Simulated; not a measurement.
# Stack of 1T-VSe2 under blue phosphorene, upper layer turned by 180° in a perpendicular field, part 2 of 4

What dipole does a perpendicular field induce in the stack of 1T-VSe2 under blue phosphorene, upper layer turned by 180°? A positive field points along +c.

Plane-wave DFT, RPBE+U-D3(BJ), built-in PAW.

So far. Step 2 (Relaxing the slab): The lattice constant a goes from 3.305 to 3.119 Å.

### 3. Atoms held, field 0

A sawtooth potential applies the field, turning back in the middle of the vacuum. With the dipole correction the typed value is the field outside the slab. The induced dipole is small, so the SCF threshold is tight.

The cell differs from the one that the last finished run ended in (c 39.564 → 24.365 Å).

The input, input.yaml:

```yaml
crystal:
  lattice:
    - [3.119211824, 0.0, 0.0]
    - [-1.559605912, 2.7013166794, 0.0]
    - [0.0, 0.0, 24.3653770119]
  atoms:
    - { symbol: Se, position: [0.6666666667, 0.3333333333, 0.3693765951], spin: -0.08 }
    - { symbol: V, position: [0.0, 0.0, 0.4356232205], spin: 0.9 }
    - { symbol: Se, position: [0.3333333333, 0.6666666667, 0.50107424], spin: -0.06 }
    - { symbol: P, position: [0.6666666667, 0.3333333333, 0.5799974217], spin: -0.01 }
    - { symbol: P, position: [0.0, 0.0, 0.6306234049], spin: -0.01 }
magnetization:
  spin_polarized: true
kpoints:
  mp_grid: { grid: [18, 18, 1] }
  band_path:
    path: [[0, 0, 0], [0.5, 0, 0], [0.33333333, 0.33333333, 0], [0, 0, 0]]
    npoints: 16
hamiltonian:
  xc: rpbe
  dispersion: d3bj
  hubbard: { sites: [{ species: V, l: d, u_eff: 2.0 }] }
scf:
  occupations: { method: fermi_dirac, width: 0.05 }
  convergence: { dr2_threshold: 1.0e-10 }
efield:
  axis: 3
  dipole_correction: true
  ramp_position: 0.97
  ramp_width: 0.06
  amplitude: 0
output:
  dos: { projected: true, e_range: [-6, 5] }
  bader: true
  write_potential: true
  write_density: true
  volumetric_format: npy
  elf: true
```

Started as:

```
> dft run input.yaml --threads 4 --pin off --max-ram 6144MiB --backend cpu --events-out ev --progress --plain --runs-dir out
```

Numbers of over 12 decimals in the logs are rounded to 6 here.

Log:

```text
[...]
Crystal: 5 atoms, lattice volume = 205.302 Å³
Basis set: ecut = 420 eV, 3969 PW (Γ)
Bands: 34, of which v1, the nominal top of the filled ones, is band 28 counted from 1 (27 counted from 0)
Symmetry: 6 space group operations
k-points: 37 of 324 (time reversal used)
[...]
Starting moments: Σ|m| = 1.06 μB on 5 of 5 sites
[...]
SCF iter   1: F=—  HF=-15394.521139 eV  |F-HF|=—  |Δ(HF+E_count)|=         —  Δρ=1.67e-2 (↑1.35e-2 ↓1.67e-2)  dr2=9.95e0  dr2_m=5.00e-2  M=0.633 μB ∫|m|=0.936 μB  β_m=0.30  ethr=3.10e-3  p=-0.000 e·Å  D=-2.22e-6 V/Å  ΔV_dip=0.00 eV  dr2_dipole=1.19e0  V_vac-E_F(+/−)=6.44/6.44 eV  ⟨swp⟩=10.5  Hψ=13655  notcnv=0
efield: sawtooth ramp at fractional position 0.9700 (set: `efield.ramp_position`, or a place that a band, a saddle search or an elastic batch's reference lends), width 0.0600; the density the first Hamiltonian is built on has a dipole p = -0.000 e·Å; the dipole correction subtracts the counter field D = -2.22e-6 V/Å, which shifts the + side's vacuum level by +0.00 eV against the − side's; the planar-averaged density in the ramp window peaks in size at 9.5e-6 e/Å³
[...]
SCF iter   2: F=—  HF=-15394.263122 eV  |F-HF|=—  |Δ(HF+E_count)|=   2.58e-1  Δρ=1.22e-2 (↑1.22e-2 ↓1.02e-2)  dr2=3.26e0  dr2_m=4.44e-2  M=0.584 μB ∫|m|=0.877 μB  β_m=0.30  ethr=3.10e-3  p=-0.000 e·Å  D=-2.42e-6 V/Å  ΔV_dip=0.00 eV  dr2_dipole=4.29e-1  V_vac-E_F(+/−)=6.16/6.16 eV  ⟨swp⟩=2.1  Hψ=3521  notcnv=0  defer=47  κ⁻¹=1.0e0(r=1)
[...]
SCF iter   8: F=—  HF=-15393.858055 eV  |F-HF|=—  |Δ(HF+E_count)|=   9.80e-3  Δρ=1.83e-3 (↑1.83e-3 ↓8.12e-4)  dr2=1.22e-1  dr2_m=6.59e-4  M=0.635 μB ∫|m|=0.991 μB  β_m=1.20  ethr=9.54e-6  p=0.000 e·Å  D=1.99e-4 V/Å  ΔV_dip=-0.00 eV  dr2_dipole=3.65e-2  V_vac-E_F(+/−)=4.65/4.65 eV  ⟨swp⟩=2.2  Hψ=5131  notcnv=0  defer=46  κ⁻¹=1.0e0(r=1)
density mixer auto → broyden: no gap read (density of states about μ 0.76 of a free-electron gas's, 16 screened modes)
SCF iter   9: F=—  HF=-15393.852047 eV  |F-HF|=—  |Δ(HF+E_count)|=   6.01e-3  Δρ=5.61e-4 (↑5.61e-4 ↓5.32e-4)  dr2=1.96e-3  dr2_m=2.45e-4  M=0.632 μB ∫|m|=0.988 μB  β_m=1.20  ethr=9.54e-6  p=0.013 e·Å  D=1.14e-2 V/Å  ΔV_dip=-0.28 eV  dr2_dipole=5.39e-4  V_vac-E_F(+/−)=4.44/4.71 eV  ⟨swp⟩=2.1  Hψ=3773  notcnv=0  defer=47  κ⁻¹=4.1e-3(r=2)
[...]
SCF iter  31: F=-15393.857792 eV  HF=-15393.857792 eV  |F-HF|=4.55e-11  |Δ(HF+E_count)|=  1.36e-10  Δρ=9.33e-8 (↑9.33e-8 ↓4.84e-8)  dr2=1.97e-11  dr2_m=6.10e-12  M=0.734 μB ∫|m|=1.149 μB  ethr=1.00e-12  p=0.010 e·Å  D=8.89e-3 V/Å  ΔV_dip=-0.22 eV  dr2_dipole=1.63e-12  V_vac-E_F(+/−)=4.47/4.68 eV  ⟨swp⟩=3.1  Hψ=5555  notcnv=0
SCF 1 converged in 31 iterations: F = -15393.857792 eV  dr2 = 1.97e-11
[...]
Symmetry: 2 space group operations
k-points: 91 of 324 (time reversal used)
[...]
SCF iter   1: F=—  HF=-15393.597506 eV  |F-HF|=—  |Δ(HF+E_count)|=         —  Δρ=8.36e-3 (↑8.36e-3 ↓2.89e-4)  dr2=8.26e-2  dr2_m=3.35e-2  M=0.704 μB ∫|m|=1.014 μB  ethr=1.82e-6  p=0.010 e·Å  D=8.89e-3 V/Å  ΔV_dip=-0.22 eV  dr2_dipole=7.47e-4  V_vac-E_F(+/−)=4.44/4.65 eV  ⟨swp⟩=1.0  Hψ=54449  notcnv=0
efield: sawtooth ramp at fractional position 0.9700 (kept from the solve that this one continues, or follows in the run), width 0.0600; the density the first Hamiltonian is built on has a dipole p = 0.010 e·Å; the dipole correction subtracts the counter field D = 8.89e-3 V/Å, which shifts the + side's vacuum level by -0.22 eV against the − side's; the planar-averaged density in the ramp window peaks in size at 9.1e-6 e/Å³
[...]
SCF iter   2: F=—  HF=-15393.867249 eV  |F-HF|=—  |Δ(HF+E_count)|=         —  Δρ=2.21e-3 (↑2.21e-3 ↓1.70e-3)  dr2=1.92e-1  dr2_m=2.41e-4  M=0.708 μB ∫|m|=1.107 μB  ethr=1.82e-6  p=0.020 e·Å  D=1.72e-2 V/Å  ΔV_dip=-0.42 eV  dr2_dipole=4.04e-2  V_vac-E_F(+/−)=4.26/4.68 eV  ⟨swp⟩=1.1  Hψ=34088  notcnv=0
[...]
SCF iter  11: F=-15393.857792 eV  HF=-15393.857792 eV  |F-HF|=3.64e-12  |Δ(HF+E_count)|=  9.09e-12  Δρ=4.37e-8 (↑3.15e-8 ↓4.37e-8)  dr2=3.57e-12  dr2_m=2.45e-12  M=0.734 μB ∫|m|=1.149 μB  ethr=1.00e-12  p=0.010 e·Å  D=8.89e-3 V/Å  ΔV_dip=-0.22 eV  dr2_dipole=1.17e-13  V_vac-E_F(+/−)=4.47/4.68 eV  ⟨swp⟩=2.0  Hψ=14490  notcnv=0
SCF 2 converged in 11 iterations: F = -15393.857792 eV  dr2 = 3.57e-12
SCF iter   1: F=—  HF=-15393.597012 eV  |F-HF|=—  |Δ(HF+E_count)|=         —  Δρ=8.35e-3 (↑8.35e-3 ↓3.77e-4)  dr2=7.72e-2  dr2_m=3.37e-2  M=0.695 μB ∫|m|=1.021 μB  ethr=1.82e-6  p=0.010 e·Å  D=8.89e-3 V/Å  ΔV_dip=-0.22 eV  dr2_dipole=5.12e-4  V_vac-E_F(+/−)=4.43/4.64 eV  ⟨swp⟩=1.0  Hψ=54421  notcnv=0
[...]
SCF iter  11: F=-15393.857792 eV  HF=-15393.857792 eV  |F-HF|=3.82e-11  |Δ(HF+E_count)|=  5.46e-12  Δρ=9.78e-9 (↑9.78e-9 ↓7.67e-9)  dr2=8.85e-13  dr2_m=1.03e-13  M=0.734 μB ∫|m|=1.149 μB  ethr=1.00e-12  p=0.010 e·Å  D=8.89e-3 V/Å  ΔV_dip=-0.22 eV  dr2_dipole=7.67e-15  V_vac-E_F(+/−)=4.47/4.68 eV  ⟨swp⟩=1.0  Hψ=13108  notcnv=0
SCF 3 converged in 11 iterations: F = -15393.857792 eV  dr2 = 8.85e-13
an SCF from another whole filling of 1 corrected shell (1 electron), with 4 of the crystal's symmetry operations given up (91 k-points in place of 37), reached no lower state that the run goes on to. This is no proof of a minimum. Whole fillings of corrected shells: 2 of 2 tried, 0 with no close
[...]
this state was not tested for a lower state beside it, because the mixer in use, unlike msr1, does not test its closes by its own steps (another_mixer; see scf.mixing.algorithm and scf.lower_state_search)
NSCF: frozen V_eff on 49 k-points
[...]
SCF converged after 31 iterations
Magnetization: 0.7343 μB (27.8672 up, 27.1328 down)
Absolute magnetization: 1.1417 μB (∫|ρ↑−ρ↓|, with the PAW one-centre terms)
[...]
Per-site moments (μB) at R_I (Å): [(-0.070119, 0.997581), (0.781782, 0.992262), (-0.048117, 0.992262), (-0.010630, 0.900416), (-0.00612646, 0.900416)]
Free energy (F): -15393.857792 eV
[...]
Internal energy: -15393.846533 eV  (E = F + TS)
E sigma→0 (E₀):  -15393.852163 eV
Entropy (-TS):   -0.011259 eV (-2.252 meV/atom)
Fermi energy:    2.289847 eV
Dipole field:    D = 0.008892 V/Å  (p = 0.010088 e·Å, saw-weighted, corrected)
Work function:   Φ+ = 4.4679 eV   Φ− = 4.6845 eV
Levels:          The Fermi level and band energies are counted from a zero that moves with the ramp; work functions are not
[...]
--- Band table (eV; the first three rows and the last of 74) ---
  k-point 0 ↑: bands = [... 24 lower, 1.1310, 1.5245, 1.5245, 3.1153, 3.1153, 3.8713, 4.9849, 4.9849, ... 2 higher]
  k-point 1 ↑: bands = [... 24 lower, 1.1348, 1.4318, 1.4564, 2.7096, 3.1868, 4.1145, 4.8327, 5.0720, ... 2 higher]
  k-point 2 ↑: bands = [... 24 lower, 0.8768, 1.2485, 1.2838, 2.1856, 3.2911, 3.9906, 4.7730, 5.2026, ... 2 higher]
  k-point 36 ↓: bands = [... 24 lower, -0.8173, -0.6541, -0.3686, 3.2999, 4.1145, 4.1363, 4.2752, 5.2628, ... 2 higher]
Occupation matrices written to <dir>
--- Bader charges: 5 sites ---
  site symbol  charge [e]  shift [e]    m [muB]
     0     Se     -0.6157     0.0010    -0.0701
     1      V      1.1890     0.0022     0.8667
     2     Se     -0.6263     0.0006    -0.0304
     3      P      0.0765     0.0012    -0.0161
     4      P     -0.0235     0.0007    -0.0158
  estimated error of the sums over rays = 7.7e-4 e
```

Elapsed: 7.8 min, on 4 threads of Arm Neoverse V2, shared host; peak memory 2.7 GiB; 31 min of CPU time.

Numbers from this step:

| Quantity | Value |
| --- | --- |
| energy at zero smearing | -15393.8522 eV |
| total moment | 0.7343 μB |
| site moments | -0.07012, 0.7818, -0.04812, -0.01063, -0.006126 μB |
| work function, upper face | 4.468 eV |
| work function, lower face | 4.685 eV |
| dipole along the normal | 0.01009 e·Å |
| step between the vacuum levels | -0.2167 eV |

Running mean over a fixed 2.6 Å (it still follows the layers) of the planar mean; the ramp of the sawtooth is left out. Electron's electrostatic potential energy less the Fermi level against z:

```tsv
z (Å)	electron's electrostatic potential energy less the Fermi level (eV)
4	4.68
6	4.63
8	-0.202
10	-7.97
12	-6.82
14	-9.83
16	-4.75
18	4.32
20	4.47
```

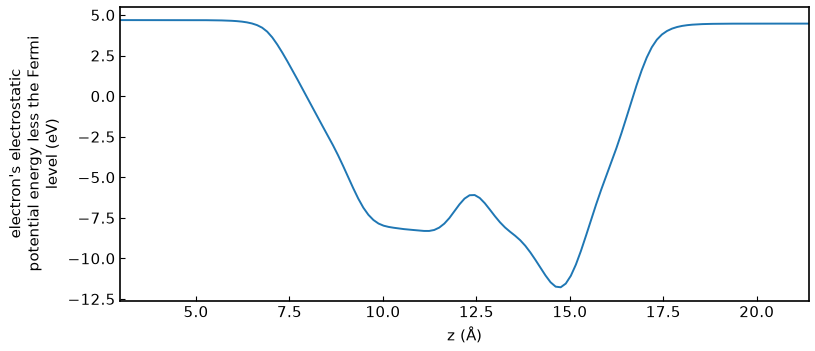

Electron's electrostatic potential energy less the Fermi level, plotted against z.

The density of states has structure finer than the step of the table below, so its rows give means over 0.25 eV, whole bins alone (the curve runs from -6 to 1.99 eV). Peaks (eV: height): total -3.440: 8.33, -2.970: 5.42, -2.880: 6.50, 0.640: 6.71, 1.000: 9.12, 1.390: 6.03, 1.910: 5.71; up -5.390: 3.96, -3.440: 3.25, -2.970: 4.38, 0.480: 3.51, 0.640: 5.84, 1.000: 7.80, 1.580: 3.79; down -5.370: 3.18, -3.960: 2.68, -3.440: 5.09, -3.300: 2.70, -2.880: 4.25, 1.390: 5.60, 1.910: 4.32.

Table of density of states by energy, zero at the Fermi level; means over each step; values in states/eV a cell:

```tsv
energy (eV)	total	up	down
-5.75	1.90	1.07	0.833
-5.50	3.00	1.76	1.24
-5.25	2.99	1.22	1.77
-5.00	2.32	1.16	1.16
-4.75	1.75	0.821	0.932
-4.50	2.49	1.42	1.07
-4.25	3.35	1.79	1.56
-4.00	4.06	2.06	2.00
-3.75	3.42	1.61	1.82
-3.50	4.08	2.33	1.75
-3.25	3.56	1.47	2.08
-3.00	3.37	1.99	1.37
-2.75	3.47	1.72	1.75
-2.50	3.39	1.83	1.57
-2.25	2.97	1.47	1.50
-2.00	2.88	1.53	1.36
-1.75	2.62	1.34	1.28
-1.50	2.59	1.24	1.35
-1.25	2.30	1.33	0.973
-1.00	2.10	1.23	0.871
-0.75	1.61	0.846	0.766
-0.50	2.08	1.06	1.02
-0.25	1.44	0.806	0.634
0.00	1.39	0.832	0.557
0.25	0.675	0.0629	0.612
0.50	3.46	2.51	0.951
0.75	2.94	2.12	0.821
1.00	3.51	2.74	0.772
1.25	1.62	0.356	1.26
1.50	3.93	1.28	2.65
1.75	3.75	1.89	1.86
```

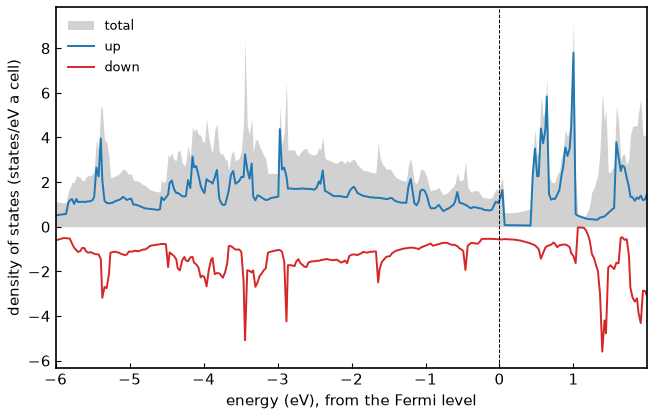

Density of states against energy. Down spins are drawn negative.

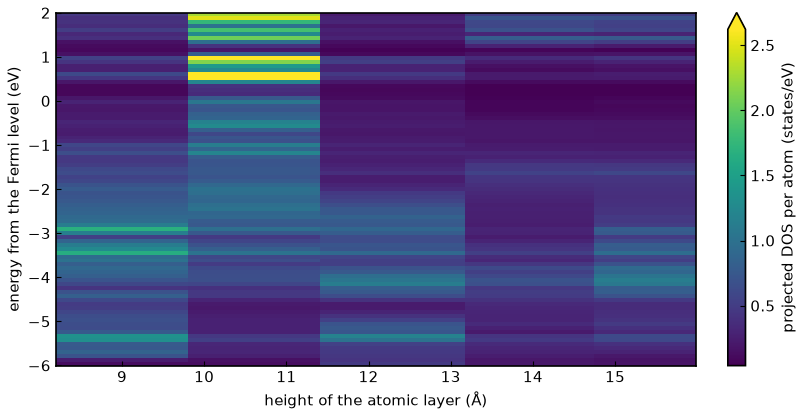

Projected DOS per atom over height of the atomic layer and energy from the Fermi level. Layers: Se V Se P P from below.

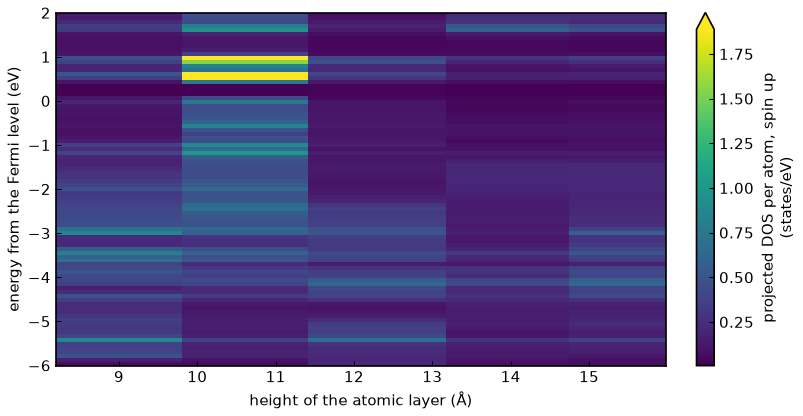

Projected DOS per atom, spin up over height of the atomic layer and energy from the Fermi level. Layers: Se V Se P P from below.

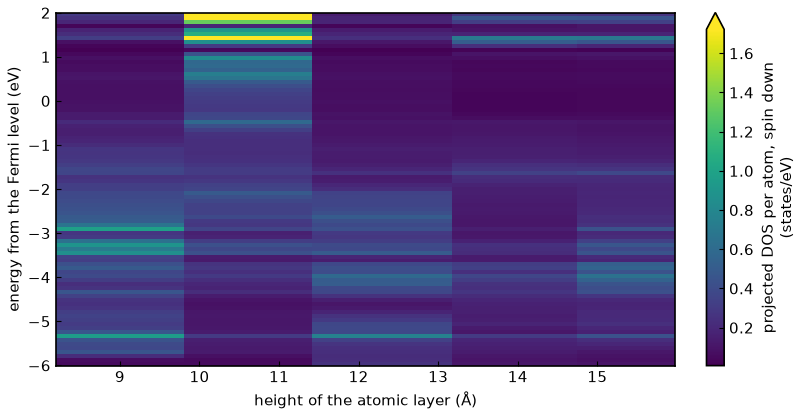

Projected DOS per atom, spin down over height of the atomic layer and energy from the Fermi level. Layers: Se V Se P P from below.

Deep bands are left out, so band numbers here count from the lowest band kept and differ from the log's. The electronic bands at the labelled points (eV, zero at the Fermi level; # counts the bands kept):

```tsv
point	up #8	up #10	up #11	up #12	down #7	down #8	down #9	down #10
Γ	-0.77	0.83	0.83	1.58	-0.47	0.76	0.76	0.88
M	-1.96	-1.07	0.65	0.85	-2.61	-1.66	-1.09	-0.70
K	-2.94	0.04	0.63	0.75	-3.11	-2.94	-2.66	1.01
Γ	-0.77	0.83	0.83	1.58	-0.47	0.76	0.76	0.88
```

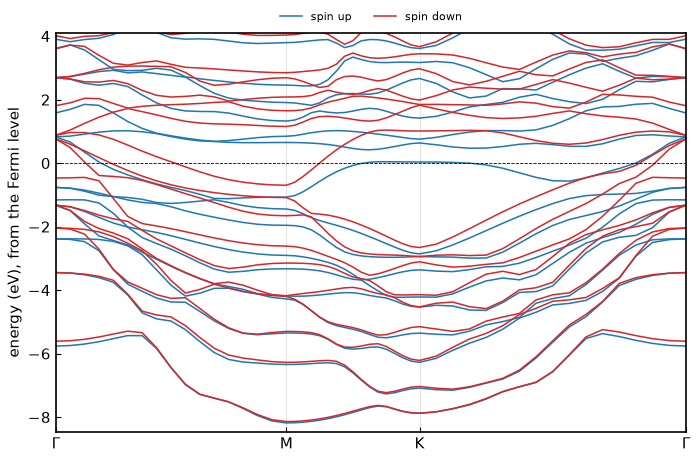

Electronic bands along the path; the two colours are the two spins.

Site moment by atom:

```tsv
atom	site moment (μB)
Se1	-0.070
V2	0.782
Se3	-0.048
P4	-0.011
P5	-0.006
```

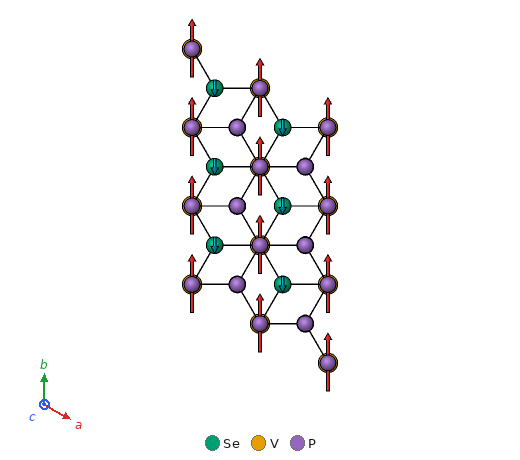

Site moment as arrows, the longest 0.782 μB. Up and down stand for the sign. Arrows give size and sign along the axis of quantisation, drawn up and down the page. Each arrow also spans its atom, so small moments look longer than they are. The two directions have two colours. Bonds to atoms that aren't drawn are left out. 2×3×1 cells are drawn. Some periodic images of atoms are drawn too.

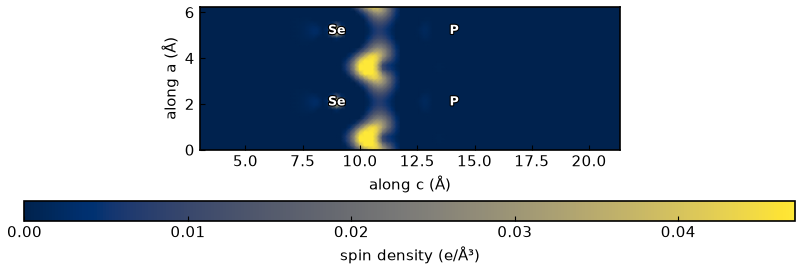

Spin density in the ca plane at fractional y = 0.333, with atoms of Se and P within 0.2 Å of it. The far vacuum is left out of the map.

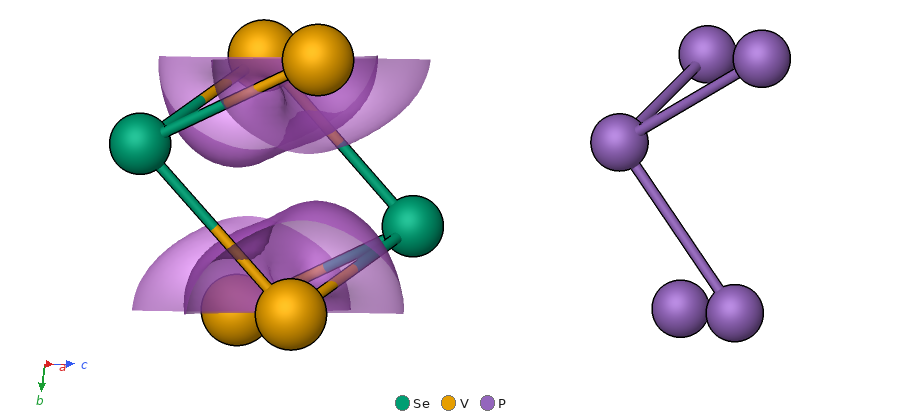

Surface of spin density = 0.029 e/Å³, which holds about 70 % of the integral of its size. Bonds to atoms that aren't drawn are left out.

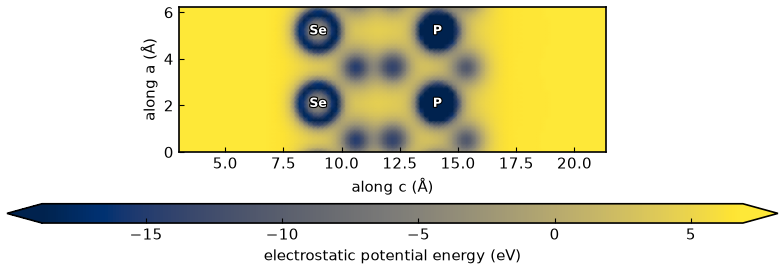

Electrostatic potential energy in the ca plane at fractional y = 0.333, with atoms of Se and P within 0.2 Å of it. With pseudopotentials it is smooth inside the atoms' cores, unlike the true potential. The far vacuum is left out of the map.

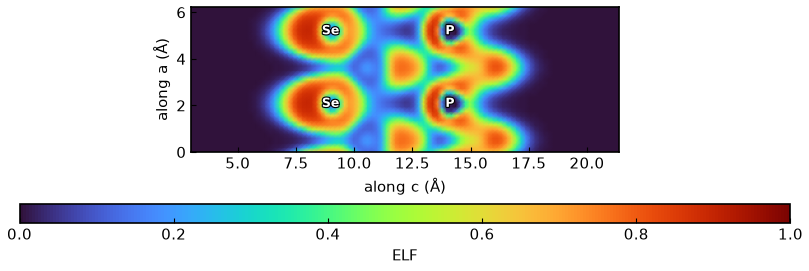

ELF in the ca plane at fractional y = 0.333, with atoms of Se and P within 0.2 Å of it. It is the smooth field of the valence electrons, not physical close to the nuclei. The far vacuum is left out of the map.

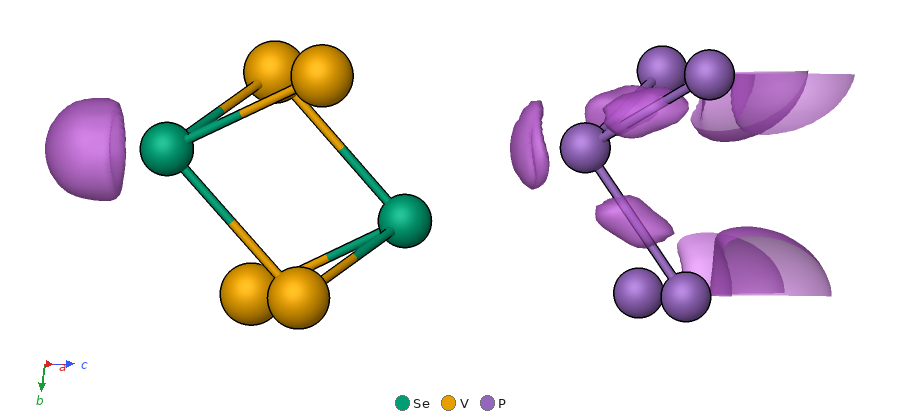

Surface of ELF = 0.85. Bonds to atoms that aren't drawn are left out.

The work function of the upper face is 4.47 eV.

(Continued in part 3 of 4.)

[Logs are printed without paths, hosts, clocks, repeated set-up lines and the standing remarks that a program may print on its own settings, such as how far it seeks lower states.]

[Hosts, paths, dates, database ids (printed as entryN), source tags and the programs' standing remarks are cut or masked in the printed files.]

[Maps of the electrostatic potential energy from the program leave out the sawtooth potential of an applied field or a dipole correction, so their vacuum need not be flat; planar profiles and work functions include it.]
